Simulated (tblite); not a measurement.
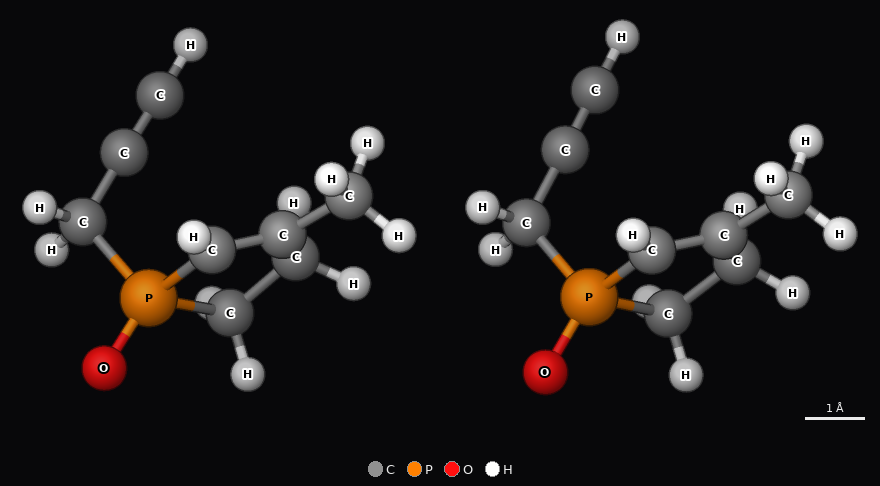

Two geometries of C₈H₁₁OP, drawn at one scale. One is the start of a relaxation, the other its converged end. A ball-and-stick model, seen at a tilt.

Computed with tblite, GFN2-xTB geometry optimisation, gas phase. 

### Which one is relaxed?

The left one is the relaxed one. The energy falls by 5.25 kcal/mol in 66 geometry steps. The largest move after the best rigid fit is that of an H atom, 0.20 Å. By element the largest moves are H 0.20 Å, C 0.13 Å, O 0.12 Å, P 0.05 Å. Some distances before and after: C–P 1.747 → 1.805 Å, C–P 1.806 → 1.853 Å, C–C 1.472 → 1.437 Å, O–P 1.503 → 1.468 Å. Bond angles that change, for instance: O–P–C 110.8° → 117.2°, O–P–C 124.5° → 118.9°, C–C–P 116.5° → 113.1°. Cost: 0.53 s on 1 thread of Arm Neoverse V2, on a shared host.
